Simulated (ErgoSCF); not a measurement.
**HF/Ahlrichs TZV (Cartesian functions) run of [PO2]+ (SMILES O=[P+]=O)**

Aim: the vertical ionisation energy of [PO2]+ at HF/Ahlrichs TZV (Cartesian functions), from 2 runs. 

Program for the calculation: ErgoSCF 3.8.

7 further runs of the same task are left out: 2 that didn't finish, 5 set aside as unsound or not needed.

### Step 1. The molecule

[PO2]+ has 3 atoms, charge +1, and is taken as a singlet. As SMILES, `O=[P+]=O`. The shape is that of a GFN2-xTB optimisation.

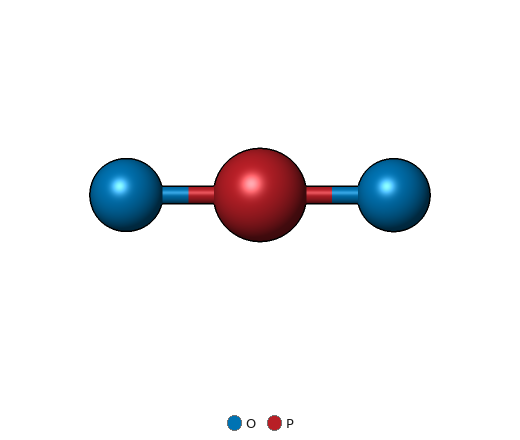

Viewed from a chosen angle; oxygen blue, phosphorus red.

### Step 2. The energy at HF/Ahlrichs TZV (Cartesian functions)

File job.ego:

```
set_nthreads("env")
scf.output_mulliken_pop = 1
spin_polarization = 0
scf.max_number_of_iterations = 150
scf.use_diagonalization = 1
charge = 1
tmpdir = "."
use_6_d_functions = 1
basis = "Ahlrichs-TZV"
molecule_inline
O    1.49721111   1.93867003   1.03591007
P    0.00043464  -0.00039684   0.00064251
O   -1.49764575  -1.93827319  -1.03655257
EOF
run "HF"
```

Launch:

```
ergo job.ego
```

Standard output:

```text
[...]
INMA  use_6_d_functions := 1
[...]
INSC Energy   1 =       -291.62145002426
[...]
INDE E_LUMO =         -0.31020957740
[...]
INSC Energy  14 =       -489.86978472296  ( diff     -0.000000000147338 )
[...]
RESC CONVERGED after  14 iterations.
RESC FINAL ENERGY:       -489.86978472296
[...]
INSC SCF: dipole_moment_x [atomic units] =       0.00083184
INSC SCF: dipole_moment_y [atomic units] =      -0.00086636
INSC SCF: dipole_moment_z [atomic units] =       0.00126773
[...]
```

Run time: 9.6 s. Hardware: 1 thread of Intel Xeon at 2.50GHz (Skylake/Cascade Lake), shared host; peak memory 0.27 GiB.

### Step 3. Doublet [PO2]2+, same level

File input.ego:

```
set_nthreads(1)
scf.output_mulliken_pop = 1
basis = "Ahlrichs-TZV"
scf.use_diagonalization = 1
spin_polarization = 1
charge = 2
use_6_d_functions = 1
scf.max_number_of_iterations = 150
tmpdir = "."
molecule_inline
O    1.49721111   1.93867003   1.03591007
P    0.00043464  -0.00039684   0.00064251
O   -1.49764575  -1.93827319  -1.03655257
EOF
run "HF"
```

Launch:

```
ergo input.ego
```

Standard output:

```text
[...]
INMA  use_6_d_functions := 1
[...]
INSC Energy   1 =       -284.65695033986
[...]
INDE E_LUMO =         -0.64818478071
[...]
INSC Energy  21 =       -489.13522193625  ( diff     -0.000000000005912 )
[...]
RESC CONVERGED after  21 iterations.
RESC FINAL ENERGY:       -489.13522193625
RESC FINAL <S2> =          1.17675893533
[...]
INSC SCF: dipole_moment_x [atomic units] =       0.00034566
INSC SCF: dipole_moment_y [atomic units] =      -0.00141922
INSC SCF: dipole_moment_z [atomic units] =       0.00090404
[...]
```

Run time: 21 s. Hardware: 1 thread of Intel Xeon at 2.50GHz (Skylake/Cascade Lake), shared host; peak memory 0.27 GiB.

### Step 4. Results

Level: HF/Ahlrichs TZV (Cartesian functions).

```
                                            quantity          value
                        singlet [PO2]+: total energy  -489.86978 Eh
                       doublet [PO2]2+: total energy  -489.13522 Eh
                               doublet [PO2]2+: ⟨S²⟩          1.177
vertical ionisation energy (to the doublet dication)      19.988 eV
```

**Reading.** The vertical ionisation energy comes to 19.99 eV (461 kcal/mol). ⟨S²⟩ (doublet [PO2]2+) is 1.18 where a pure doublet has 0.75: the reference is spin-contaminated. Mulliken charges (doublet [PO2]2+) run from +0.15 on O1 to +1.71 on P2; they depend strongly on the basis.
